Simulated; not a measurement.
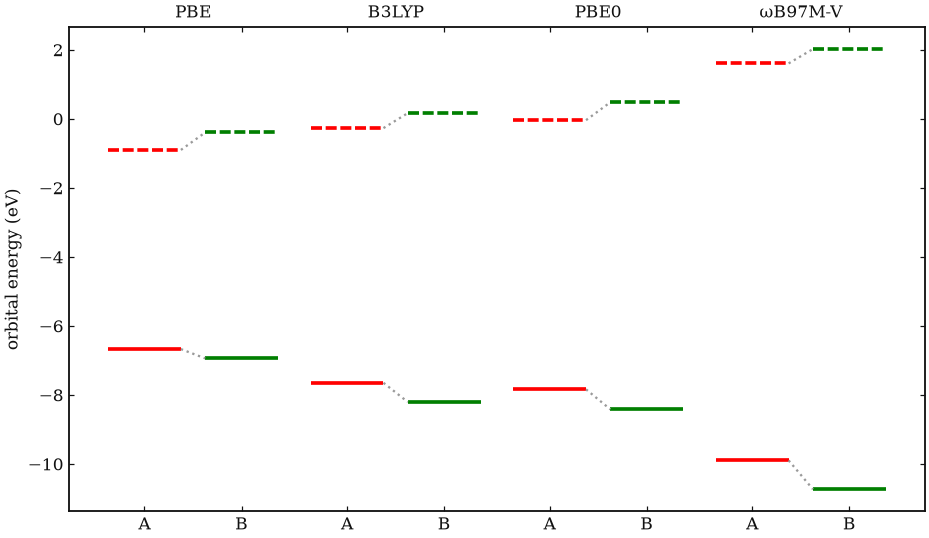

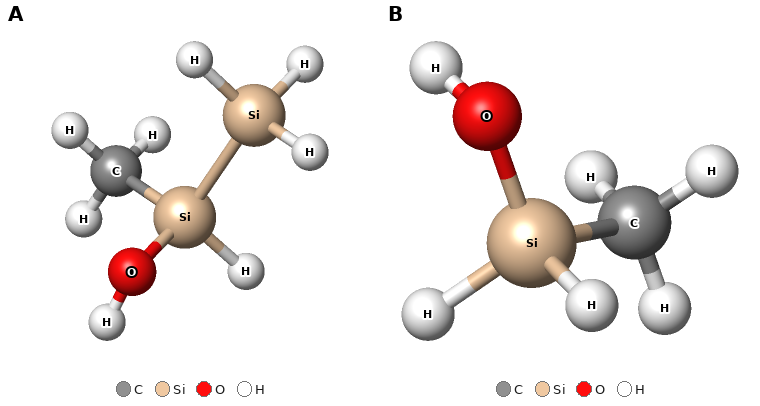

One change: A, CH₈OSi₂ (SMILES C[Si@H](O)[SiH3]), becomes B, CH₆OSi (SMILES C[SiH2]O). SiH₃ on Si is replaced by H. HOMO (solid) and LUMO (dashed) computed in def2-TZVPP at PBE0-D4/def2-TZVP geometries, both minima by their frequencies, gas phase. Empty levels above zero depend strongly on the basis.

**What does the change do to HOMO and LUMO?**

PBE: the HOMO falls by 0.27 eV, the LUMO rises by 0.51 eV, and the separation goes from 5.77 to 6.55 eV. B3LYP: the HOMO falls by 0.56 eV, the LUMO rises by 0.43 eV, and the separation goes from 7.38 to 8.37 eV. PBE0: the HOMO falls by 0.58 eV, the LUMO rises by 0.52 eV, and the separation goes from 7.80 to 8.90 eV. ωB97M-V: the HOMO falls by 0.84 eV, the LUMO rises by 0.42 eV, and the separation goes from 11.50 to 12.75 eV.

**Do the functionals agree on the effect?**

They agree on the direction for both levels; the HOMO shift lies between −0.84 and −0.27 eV and the LUMO shift between 0.42 and 0.52 eV, while the separations themselves differ by up to 6.2 eV between functionals.
